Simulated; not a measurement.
# W4SN: from a guess to a relaxed structure, part 3 of 3

Where does this trial cell of W4SN go when cell and atoms are let free?

DFT PBE, scalar-relativistic, plane waves, PAW.

## (4) Final relaxation

The end of the coarse run is made exact in the group found at a tolerance of 0.06 Å and reduced to its primitive cell.

File input.yaml:

```yaml
crystal:
  lattice:
    - [3.8485720185, 0.0, 0.0]
    - [0.0, 3.8485720185, 0.0]
    - [0.0, 0.0, 5.9037932789]
  atoms:
    - { symbol: W, position: [0.5, 0.0, 0.2739304161] }
    - { symbol: W, position: [0.0, 0.5, 0.7260695839] }
    - { symbol: W, position: [0.5, 0.0, 0.7260695839] }
    - { symbol: W, position: [0.0, 0.5, 0.2739304161] }
    - { symbol: S, position: [0.0, 0.0, 0.0] }
    - { symbol: "N", position: [0.5, 0.5, 0.5] }
basis:
  ecutwfc: 420
kpoints:
  mp_grid: { grid: [10, 10, 6] }
hamiltonian:
  xc: pbe
scf:
  occupations: { method: gaussian, width: 0.1 }
output:
  forces: true
  stress: true
  eigenvalues: true
relax:
  adjacent_minimum: "off"
  f_tol: 0.01
  max_steps: 80
  cell: { stress_tol: 0.05 }
```

The run is started by

```bash
$ dft run input.yaml --threads 1 --pin off --max-ram 2560MiB --backend cpu --events-out ev --progress --plain --runs-dir out
```

The log of the run:

```text
Warning: RAYON_NUM_THREADS=1 ignored (pool sized by the plan → 1); use --threads N
Engine: dft, x86_64-unknown-linux-gnu
Pseudopotentials: kind: paw
Pseudopotential: W, paw, valence charge 14, recommended cutoff 420 eV (normal), W.paw
Pseudopotential: S, paw, valence charge 6, recommended cutoff 420 eV (normal), S.paw
Pseudopotential: N, paw, valence charge 5, recommended cutoff 420 eV (normal), N.paw
Functional definition: PBE
  parameter kappa = 0.804
  parameter beta = 0.06672455060314922
  exchange = pbe_x(kappa = kappa, mu = beta*pi^2/3)
  correlation = pbe_c(beta = beta)
Crystal: 6 atoms, lattice volume = 87.444 Å³
Basis set: ecut = 420 eV, 1739 PW (Γ), exchange–correlation on 54×54×80 points (8 copies of the dense FFT grid, shifted against one another)
Bands: 41, of which v1, the nominal top of the filled ones, is band 34 counted from 1 (33 counted from 0)
Symmetry: 16 space group operations
Space group: P4/mmm (ITA 123), of the structure as read, at distance tolerance 4.4e-5 Å
k-points: 84 of 600
Non-local potential: W, projectors of the file, l = 0: 3, l = 1: 2, l = 2: 2, l = 3: 1
Non-local potential: S, projectors of the file, l = 0: 2, l = 1: 2, l = 2: 2
Non-local potential: N, projectors of the file, l = 0: 2, l = 1: 2, l = 2: 1
PAW form: soft (Blöchl's): semilocal exchange-correlation on the pseudo side does not see the compensation charge
PAW one-centre angular grid: W, 590 points (default); XC on 64 Gauss nodes
PAW one-centre angular grid: S, 110 points (default); XC on 64 Gauss nodes
PAW one-centre angular grid: N, 110 points (default); XC on 64 Gauss nodes
Initial density: superposition of atomic densities (neutral atoms: chi_scale 0, normalization atom), corrected by the library's trained network
Initial wavefunctions: pseudopotential atomic-orbital guess
Functional: x = pbe(κ = 0.804, μ = 0.2195149727645171), c = pbe(β = 0.06672455060314922)
SCF iter   1: F=—  HF=-42819.179354 eV  |F-HF|=—  |Δ(HF+E_count)|=         —  Δρ=9.92e-3  dr2=1.08e-1  ethr=1.77e-3  ⟨swp⟩=5.5  Hψ=13620  notcnv=0
preconditioner: auto → Kerker (q_TF=auto, 2.610 Å⁻¹)  [metal: Δε(μ)=0.002 eV  Ē_g=6.891 eV  σ=0.100 eV  W_gap=0.01  n_scr=28 (ndim 8)  ℏωp=23.5 eV  f_vac=0.000  D(μ)=4.85/eV (n_scr^D=44)]
SCF iter   2: F=—  HF=-42819.165690 eV  |F-HF|=—  |Δ(HF+E_count)|=   1.37e-2  Δρ=5.43e-3  dr2=3.74e-2  ethr=1.61e-4  ⟨swp⟩=1.0  Hψ=4119  notcnv=0
SCF iter   3: F=—  HF=-42819.161628 eV  |F-HF|=—  |Δ(HF+E_count)|=   4.06e-3  Δρ=8.03e-4  dr2=5.76e-4  ethr=5.59e-5  ⟨swp⟩=2.0  Hψ=4556  notcnv=0
SCF iter   4: F=—  HF=-42819.161609 eV  |F-HF|=—  |Δ(HF+E_count)|=   1.91e-5  Δρ=2.53e-4  dr2=5.02e-5  ethr=8.60e-7  ⟨swp⟩=2.0  Hψ=4669  notcnv=0
SCF iter   5: F=—  HF=-42819.161664 eV  |F-HF|=—  |Δ(HF+E_count)|=   5.50e-5  Δρ=3.93e-5  dr2=1.50e-6  ethr=7.50e-8  ⟨swp⟩=2.2  Hψ=4672  notcnv=0
SCF iter   6: F=-42819.161664 eV  HF=-42819.161664 eV  |F-HF|=1.83e-8  |Δ(HF+E_count)|=   4.56e-8  Δρ=9.04e-6  dr2=7.90e-8  ethr=1.49e-10  ⟨swp⟩=10.0  Hψ=16460  notcnv=0
SCF 1 converged in 6 iterations: F = -42819.161664 eV  dr2 = 7.90e-8
relax step   1: F+E_penalty+E_count = -42819.16166447 eV  Δ(F+E_penalty+E_count) = +0.000e0 eV  max|allowed force component| = 2.062e-1 eV/Å  Δτ_max = 0.0000 Å  P = -0.018 GPa  Ω = 87.444 Å³  (6 SCF iters, dr2 threshold 1.00e-7 eV, accepted)
Crystal: 6 atoms, lattice volume = 87.367 Å³
Basis set: ecut = 420 eV, 1717 PW (Γ), exchange–correlation on 54×54×80 points (8 copies of the dense FFT grid, shifted against one another)
Initial density: handed on by an earlier stage of this run
Initial wavefunctions: those handed on with the density
iter 1 solved again at ethr=4.79e-5 eV; its pass at ethr=3.10e-3 eV (dr2=3.21e-2 eV) is discarded
SCF iter   1: F=—  HF=-42819.207629 eV  |F-HF|=—  |Δ(HF+E_count)|=         —  Δρ=4.79e-3  dr2=3.33e-2  ethr=4.79e-5  ⟨swp⟩=1.7  Hψ=17808  notcnv=0
preconditioner: auto → Kerker (q_TF=auto, 2.610 Å⁻¹)  [metal: Δε(μ)=0.023 eV  Ē_g=6.892 eV  σ=0.100 eV  W_gap=0.13  n_scr=28 (ndim 8)  ℏωp=23.5 eV  f_vac=0.000  D(μ)=4.84/eV (n_scr^D=46)]
SCF iter   2: F=—  HF=-42819.203445 eV  |F-HF|=—  |Δ(HF+E_count)|=   4.18e-3  Δρ=2.73e-3  dr2=1.20e-2  ethr=4.79e-5  ⟨swp⟩=1.0  Hψ=3445  notcnv=0
SCF iter   3: F=—  HF=-42819.200966 eV  |F-HF|=—  |Δ(HF+E_count)|=   2.48e-3  Δρ=4.33e-4  dr2=2.58e-4  ethr=1.79e-5  ⟨swp⟩=2.0  Hψ=4340  notcnv=0
SCF iter   4: F=—  HF=-42819.200976 eV  |F-HF|=—  |Δ(HF+E_count)|=   9.74e-6  Δρ=1.65e-4  dr2=1.60e-5  ethr=3.86e-7  ⟨swp⟩=2.0  Hψ=4658  notcnv=0
iter 5 did not close the SCF: its close was put off for the readings that it lacked (scf_convergence_deferred on its scf_iter line)
SCF iter   5: F=-42819.200976 eV  HF=-42819.200976 eV  |F-HF|=3.55e-8  |Δ(HF+E_count)|=   2.93e-7  Δρ=2.59e-5  dr2=4.57e-7  ethr=2.38e-8  ⟨swp⟩=2.0  Hψ=4760  notcnv=0
SCF iter   6: F=-42819.200976 eV  HF=-42819.200976 eV  |F-HF|=2.71e-9  |Δ(HF+E_count)|=   1.21e-7  Δρ=5.67e-6  dr2=3.34e-8  ethr=6.82e-10  ⟨swp⟩=4.2  Hψ=13678  notcnv=0
SCF 2 converged in 6 iterations: F = -42819.200976 eV  dr2 = 3.34e-8
relax step   2: F+E_penalty+E_count = -42819.20097596 eV  Δ(F+E_penalty+E_count) = -3.931e-2 eV  max|allowed force component| = 2.727e-1 eV/Å  Δτ_max = 0.0195 Å  P = +1.590 GPa  Ω = 87.367 Å³  energy of the carried Pulay correction = +6.976e-5 eV  (6 SCF iters, dr2 threshold 6.00e-7 eV, accepted)
Crystal: 6 atoms, lattice volume = 89.896 Å³
Basis set: ecut = 420 eV, 1749 PW (Γ), exchange–correlation on 54×54×80 points (8 copies of the dense FFT grid, shifted against one another)
iter 1 solved again at ethr=4.08e-4 eV; its pass at ethr=3.10e-3 eV (dr2=2.74e-1 eV) is discarded
SCF iter   1: F=—  HF=-42819.380456 eV  |F-HF|=—  |Δ(HF+E_count)|=         —  Δρ=1.25e-2  dr2=2.71e-1  ethr=4.08e-4  ⟨swp⟩=1.0  Hψ=19937  notcnv=0
preconditioner: auto → Kerker (q_TF=auto, 2.598 Å⁻¹)  [metal: Δε(μ)=0.014 eV  Ē_g=6.839 eV  σ=0.100 eV  W_gap=0.08  n_scr=28 (ndim 8)  ℏωp=23.2 eV  f_vac=0.000  D(μ)=3.80/eV (n_scr^D=36)]
SCF iter   2: F=—  HF=-42819.356923 eV  |F-HF|=—  |Δ(HF+E_count)|=   2.35e-2  Δρ=7.30e-3  dr2=1.15e-1  ethr=4.05e-4  ⟨swp⟩=1.0  Hψ=3444  notcnv=0
SCF iter   3: F=—  HF=-42819.338382 eV  |F-HF|=—  |Δ(HF+E_count)|=   1.85e-2  Δρ=1.18e-3  dr2=2.14e-3  ethr=1.71e-4  ⟨swp⟩=2.0  Hψ=4575  notcnv=0
SCF iter   4: F=—  HF=-42819.338109 eV  |F-HF|=—  |Δ(HF+E_count)|=   2.73e-4  Δρ=4.83e-4  dr2=2.19e-4  ethr=3.19e-6  ⟨swp⟩=2.0  Hψ=5100  notcnv=0  defer=1
SCF iter   5: F=—  HF=-42819.337941 eV  |F-HF|=—  |Δ(HF+E_count)|=   1.68e-4  Δρ=8.97e-5  dr2=9.19e-6  ethr=3.27e-7  ⟨swp⟩=2.0  Hψ=4771  notcnv=0  defer=1
SCF iter   6: F=—  HF=-42819.337942 eV  |F-HF|=—  |Δ(HF+E_count)|=   1.46e-6  Δρ=2.54e-5  dr2=9.83e-7  ethr=1.37e-8  ⟨swp⟩=2.0  Hψ=4669  notcnv=0  defer=1
SCF iter   7: F=-42819.337942 eV  HF=-42819.337942 eV  |F-HF|=3.62e-9  |Δ(HF+E_count)|=   1.36e-7  Δρ=7.43e-6  dr2=8.33e-8  ethr=8.96e-10  ⟨swp⟩=8.8  Hψ=13705  notcnv=0
SCF 3 converged in 7 iterations: F = -42819.337942 eV  dr2 = 8.33e-8
relax step   3: F+E_penalty+E_count = -42819.33794249 eV  Δ(F+E_penalty+E_count) = -1.370e-1 eV  max|allowed force component| = 1.615e-1 eV/Å  Δτ_max = 0.0719 Å  P = +0.572 GPa  Ω = 89.896 Å³  energy of the carried Pulay correction = -2.196e-3 eV  (7 SCF iters, dr2 threshold 6.00e-7 eV, accepted)
[... 11 lines left out ...]
relax step   4: F+E_penalty+E_count = -42819.32773779 eV  Δ(F+E_penalty+E_count) = +1.020e-2 eV  max|allowed force component| = 3.236e-1 eV/Å  Δτ_max = 0.0323 Å  P = +0.297 GPa  Ω = 91.051 Å³  energy of the carried Pulay correction = -3.209e-3 eV  (6 SCF iters, dr2 threshold 6.00e-7 eV, rejected (line search))
[... 14 lines left out ...]
relax step   5: F+E_penalty+E_count = -42819.34076333 eV  Δ(F+E_penalty+E_count) = -2.821e-3 eV  max|allowed force component| = 8.716e-3 eV/Å  Δτ_max = 0.0091 Å  P = -0.568 GPa  Ω = 90.578 Å³  energy of the carried Pulay correction = -2.795e-3 eV  (9 SCF iters, accepted)
[... 11 lines left out ...]
relax step   6: F+E_penalty+E_count = -42819.34161679 eV  Δ(F+E_penalty+E_count) = -8.535e-4 eV  max|allowed force component| = 2.061e-2 eV/Å  Δτ_max = 0.0035 Å  P = +0.188 GPa  Ω = 90.423 Å³  energy of the carried Pulay correction = -2.659e-3 eV  (6 SCF iters, dr2 threshold 6.00e-7 eV, accepted)
[... 12 lines left out ...]
relax step   7: F+E_penalty+E_count = -42819.34178549 eV  Δ(F+E_penalty+E_count) = -1.687e-4 eV  max|allowed force component| = 1.758e-4 eV/Å  Δτ_max = 0.0019 Å  P = +0.003 GPa  Ω = 90.428 Å³  energy of the carried Pulay correction = -2.664e-3 eV  (6 SCF iters, dr2 threshold 1.99e-7 eV, accepted)
[... 10 lines left out ...]
relax step   8: F+E_penalty+E_count = -42819.34751015 eV  Δ(F+E_penalty+E_count) = -5.725e-3 eV  max|allowed force component| = 9.294e-4 eV/Å  Δτ_max = 0.0000 Å  P = +0.071 GPa  Ω = 90.428 Å³  stress off target by 1.90e-1 GPa  SCF on the basis re-selected at this cell (its energy is not comparable with the rows above)  (6 SCF iters)
[... 15 lines left out ...]
relax step   9: F+E_penalty+E_count = -42819.34750621 eV  Δ(F+E_penalty+E_count) = +3.940e-6 eV  max|allowed force component| = 1.035e-3 eV/Å  Δτ_max = 0.0009 Å  P = +0.012 GPa  Ω = 90.488 Å³  energy of the carried Pulay correction = -5.550e-5 eV  (6 SCF iters, dr2 threshold 9.01e-8 eV, accepted)
iter 1 solved again at ethr=1.48e-7 eV; its pass at ethr=3.10e-3 eV (dr2=9.91e-5 eV) is discarded
SCF iter   1: F=—  HF=-42819.347479 eV  |F-HF|=—  |Δ(HF+E_count)|=         —  Δρ=2.73e-5  dr2=1.74e-8  ethr=1.48e-7  ⟨swp⟩=3.4  Hψ=22674  notcnv=0
eigensolver tolerance schedule: the retry pair's looser diagonalisation over-reported the residual by 5687.85 of it (diagonalisation noise at 0.37 of the residual, at the tolerance the schedule requests for it); recorded, not acted on — ethr = c·dr2/N_el stays at c = 1.0e-1
SCF iter   2: F=—  HF=-42819.347571 eV  |F-HF|=—  |Δ(HF+E_count)|=   9.18e-5  Δρ=1.39e-5  dr2=4.37e-9  ethr=2.60e-11  ⟨swp⟩=3.9  Hψ=8557  notcnv=0
SCF iter   3: F=—  HF=-42819.347572 eV  |F-HF|=—  |Δ(HF+E_count)|=   7.11e-7  Δρ=2.54e-6  dr2=1.54e-10  ethr=6.52e-12  ⟨swp⟩=1.9  Hψ=3653  notcnv=0
iter 4 did not close the SCF: its close was put off for the readings that it lacked (scf_convergence_deferred on its scf_iter line)
SCF iter   4: F=-42819.347572 eV  HF=-42819.347572 eV  |F-HF|=1.46e-11  |Δ(HF+E_count)|=   2.44e-8  Δρ=1.11e-7  dr2=8.26e-12  ethr=1.00e-12  ⟨swp⟩=1.1  Hψ=3454  notcnv=0
iter 5 did not close the SCF: its close was put off for the readings that it lacked (scf_convergence_deferred on its scf_iter line)
SCF iter   5: F=-42819.347572 eV  HF=-42819.347572 eV  |F-HF|=7.28e-12  |Δ(HF+E_count)|=  7.28e-12  Δρ=3.78e-8  dr2=1.60e-12  ethr=1.00e-12  ⟨swp⟩=1.0  Hψ=3444  notcnv=0
iter 6 did not close the SCF: its close was put off for the readings that it lacked (scf_convergence_deferred on its scf_iter line)
SCF iter   6: F=-42819.347572 eV  HF=-42819.347572 eV  |F-HF|=7.28e-12  |Δ(HF+E_count)|=    0.00e0  Δρ=1.10e-8  dr2=1.62e-13  ethr=1.00e-12  ⟨swp⟩=1.0  Hψ=3444  notcnv=0
iter 7 did not close the SCF: its close was put off for the readings that it lacked (scf_convergence_deferred on its scf_iter line)
SCF iter   7: F=-42819.347572 eV  HF=-42819.347572 eV  |F-HF|=2.18e-11  |Δ(HF+E_count)|=  7.28e-12  Δρ=6.49e-9  dr2=5.01e-14  ethr=1.00e-12  ⟨swp⟩=1.0  Hψ=3444  notcnv=0
SCF iter   8: F=-42819.347572 eV  HF=-42819.347572 eV  |F-HF|=1.46e-11  |Δ(HF+E_count)|=    0.00e0  Δρ=2.93e-9  dr2=1.08e-14  ethr=1.00e-12  ⟨swp⟩=2.5  Hψ=9276  notcnv=0
SCF 10 converged in 8 iterations: F = -42819.347572 eV  dr2 = 1.08e-14
relax step  10: F+E_penalty+E_count = -42819.34757155 eV  Δ(F+E_penalty+E_count) = -6.535e-5 eV  max|allowed force component| = 1.031e-3 eV/Å  Δτ_max = 0.0000 Å  P = +0.012 GPa  Ω = 90.488 Å³  stress off target by 2.37e-2 GPa  SCF on the basis re-selected at this cell (its energy is not comparable with the rows above)  (8 SCF iters)
basis re-selected at this cell: Δ(F+E_penalty+E_count) = -6.535e-5 eV, ΔP = +0.000 GPa vs the last step (what re-selecting the basis moved, of the pressure what is left beyond the Pulay correction that the steps carried, after the strain that the cell walked since its last selection, with what the two solves' SCF thresholds leave and, on support functions, any second-order correction that the steps lacked; it is no measure of the basis error at this ecutwfc). This SCF's stress stands 2.37e-2 GPa from its target on what of the cell is left free (relax.cell.stress_tol is 5.00e-2 GPa) and its largest allowed force component is 1.03e-3 eV/Å (relax.f_tol is 1.00e-2 eV/Å): within both
SCF converged after 8 iterations
Free energy (F): -42819.347572 eV
Harris-Foulkes:  -42819.347572 eV  (|F-HF|=1.46e-11)
Internal energy: -42819.329566 eV  (E = F + TS)
E sigma→0 (E₀):  -42819.338569 eV
Entropy (-TS):   -0.018006 eV (-3.001 meV/atom)
Fermi energy:    18.617854 eV
--- Per-component energies (eV) ---
  E_band       = -459.721560
  E_kinetic    = 2041.921018
  E_local      = -3729.898228  (includes V_loc(G=0)·N_el)
  E_nonlocal   = 83.661294
  E_hartree    = 1393.626107
  E_xc         = -1222.653389
  E_vxc        = -1116.514933  (∫ρ·V_xc dr)
  E_paw        = -34979.263523  (= ΣΔE_a)
  E_vpaw       = -526.142782  (= ΣTr[D̂ρ^β])
  E_aug_tail   = -0.000140  (compensation charges beyond the density's cutoff)
  E_ewald      = -6406.722704
  E_smearing   = -0.018006  (= −TS)
  E_closure    = 0.000000  (closes the sum)
  Σ components = -42819.347572   (vs F -42819.347572, Δ=0.00e0)
--- Forces (eV/Å), atoms counted from 1 ---
  atom   1  W      0.00000000     0.00000000    -0.00103059
  atom   2  W      0.00000000     0.00000000     0.00103059
  atom   3  W     -0.00000000     0.00000000     0.00103059
  atom   4  W     -0.00000000     0.00000000    -0.00103059
  atom   5  S     -0.00000000     0.00000000     0.00000000
  atom   6  N      0.00000000    -0.00000000    -0.00000000
  max |Σ_I F_I| component: 5.13e-29 eV/Å
--- Stress (GPa, compression-positive) ---
        0.006394      -0.000000      -0.000000
       -0.000000       0.006394      -0.000000
       -0.000000      -0.000000       0.023719
  P = ⅓ Tr σ = 0.0122 GPa (0.122 kbar)
--- Band table (eV; the first three rows and the last of 84) ---
  k-point 0: bands = ["-55.7347", "-55.6852", "-55.5735", "-55.5264", "-20.4658", "-20.4658", "-20.4458", "-20.3734", "-20.3734", "-20.1381", "-19.7528", "-19.5230", "-19.4847", "-19.4847", "-19.4200", "-19.4200", "1.6907", "3.3489", "9.6849", "10.8382", "11.2871", "11.2871", "12.8500", "13.7016", "13.7016", "13.9727", "14.4917", "14.6383", "15.9764", "16.1294", "17.5402", "17.5828", "17.5828", "19.6686", "19.6686", "20.2628", "21.3709", "21.3709", "21.5759", "21.5759", "22.4102"]
  k-point 1: bands = ["-55.7346", "-55.6853", "-55.5734", "-55.5265", "-20.4651", "-20.4651", "-20.4394", "-20.3741", "-20.3741", "-20.1339", "-19.7600", "-19.5276", "-19.4844", "-19.4844", "-19.4203", "-19.4203", "1.7144", "3.3309", "9.7062", "10.6487", "11.3529", "11.3529", "13.1036", "13.5665", "13.5665", "13.9906", "14.5172", "14.6158", "16.1800", "16.3744", "17.3029", "17.5760", "17.5760", "19.8438", "19.8438", "20.1056", "21.0271", "21.0271", "21.4985", "21.9587", "21.9838"]
  k-point 2: bands = ["-55.7344", "-55.6856", "-55.5732", "-55.5267", "-20.4638", "-20.4638", "-20.4261", "-20.3755", "-20.3755", "-20.1253", "-19.7750", "-19.5371", "-19.4837", "-19.4837", "-19.4210", "-19.4210", "1.7635", "3.2929", "9.7875", "10.2973", "11.5081", "11.5081", "13.2795", "13.2795", "13.5941", "14.0306", "14.5667", "14.5680", "16.7353", "16.7667", "17.0828", "17.5902", "17.5902", "19.4650", "19.9180", "19.9523", "19.9523", "20.9650", "21.0936", "21.0936", "22.2693"]
  k-point 83: bands = ["-55.6527", "-55.6527", "-55.6053", "-55.6053", "-20.6647", "-20.5947", "-20.5481", "-20.5151", "-20.2609", "-20.2609", "-19.6555", "-19.6555", "-19.3930", "-19.3633", "-19.3334", "-19.3087", "2.2796", "3.8447", "11.0702", "11.0702", "11.4879", "11.8784", "11.8784", "12.9841", "15.0162", "15.4325", "15.4325", "15.5318", "15.5318", "15.6367", "16.8215", "17.5116", "17.5116", "19.2282", "19.2513", "19.2513", "20.0297", "20.2784", "21.2415", "21.2415", "21.3551"]
--- Relaxed structure (8 steps of the walk, 7 accepted, 2 SCFs on fresh bases) ---
  F+E_penalty+E_count = -42819.34757155 eV   max|allowed force component| = 1.031e-3 eV/Å   (the final SCF, on the basis selected at the relaxed cell)
  cell:  # Å, volume = 90.4882 Å³
    - [3.7840155965633, 3.992161490664201e-34, 0.0]
    - [3.992161490664201e-34, 3.7840155965633, 0.0]
    - [0.0, 0.0, 6.319549764686494]
  atoms:
    - { symbol: W, position: [0.49999999999999994, -1.1728761435304832e-36, 0.2913835694088271] }
    - { symbol: W, position: [3.844427359349886e-36, 0.49999999999999994, 0.7086164305911727] }
    - { symbol: W, position: [0.49999999999999994, 3.518628430591428e-36, 0.7086164305911727] }
    - { symbol: W, position: [3.844427359349886e-36, 0.49999999999999994, 0.2913835694088271] }
    - { symbol: S, position: [-3.192829501832966e-36, 1.172876143530477e-36, 0.0] }
    - { symbol: N, position: [0.49999999999999994, 0.49999999999999994, 0.5] }
```

Wall time 6.6 min (1 thread of Intel Xeon at 2.50GHz (Skylake/Cascade Lake), shared host); peak memory 0.55 GiB.

The steps of the relaxation:

| step | E - E(step 1) (eV/cell) | largest force component (eV/Å) | pressure (GPa) | volume (Å³) |
| --- | --- | --- | --- | --- |
| 1 | 0.0000 | 0.2062 | -0.02 | 87.44 |
| 2 | -0.0393 | 0.2727 | 1.59 | 87.37 |
| 3 | -0.1763 | 0.1615 | 0.57 | 89.90 |
| 4 | -0.1661 | 0.3236 | 0.30 | 91.05 |
| 5 | -0.1791 | 0.0087 | -0.57 | 90.58 |
| 6 | -0.1800 | 0.0206 | 0.19 | 90.42 |
| 7 | -0.1801 | 0.0002 | 0.00 | 90.43 |
| 8 | -0.1858 | 0.0009 | 0.07 | 90.43 |
| 9 | -0.1858 | 0.0010 | 0.01 | 90.49 |
| 10 | -0.1859 | 0.0010 | 0.01 | 90.49 |

Step 1 is the start. Steps 8, 10 each repeat the geometry before them on a plane-wave basis chosen anew, so the energy can jump there without any move. Step 4 was tried and not accepted.

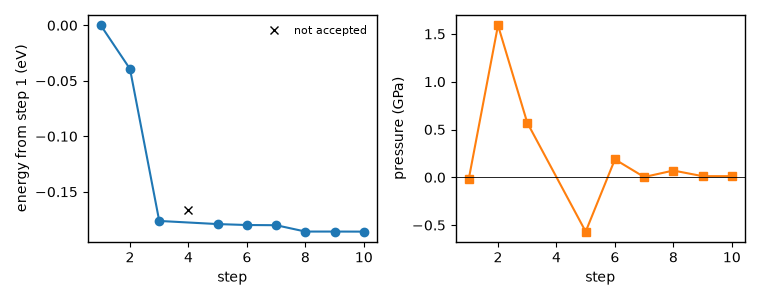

Energy and pressure along the relaxation.

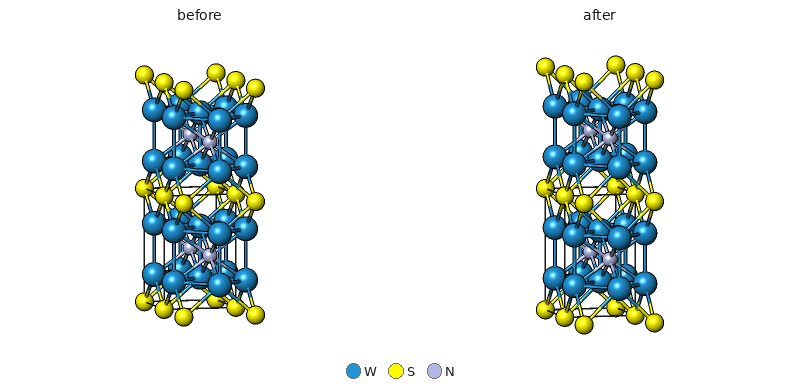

Before and after, at one scale.

|  | before | after | change |
| --- | --- | --- | --- |
| a (Å) | 3.849 | 3.784 | -1.7 % |
| b (Å) | 3.849 | 3.784 | -1.7 % |
| c (Å) | 5.904 | 6.320 | +7.0 % |
| volume (Å³/atom) | 14.57 | 15.08 | +3.5 % |
| shortest distance (Å) | 2.342 | 2.306 | -1.5 % |
| space group (0.01 Å) | P4/mmm | P4/mmm | same |

The run keeps the 16 symmetry operations of the start, so it could not have lowered the symmetry.

## (5) Outcome

The summary covers parts 1 to 3. Changes of volume or cell count from the first structure of part 1.

| quantity | value |
| --- | --- |
| symmetry at the end (tolerance 0.05 Å) | space group P4/mmm (No. 123) |
| conventional cell | a = 3.784 Å, b = 3.784 Å, c = 6.320 Å, α = 90.00°, β = 90.00°, γ = 90.00° |
| volume | 15.08 Å³/atom |
| energy over the elements (uncorrected; H, N, O, F and Cl as molecules) | +1.01 eV/atom |
| gap on the mesh | none (metal) |

In words: The space group P4/mmm (No. 123) is kept, and the volume per atom grows by 7.0 % from the first guess. The formation energy is positive, so the separate elements lie lower. No finished test with a distortion of lower symmetry is shown, so the end may be a saddle point. Spin-orbit coupling is left out for W. Some metallic runs here have no spin polarisation while others do; where cell and settings agree, the difference is what magnetism gains. Other magnetic orders were not searched.
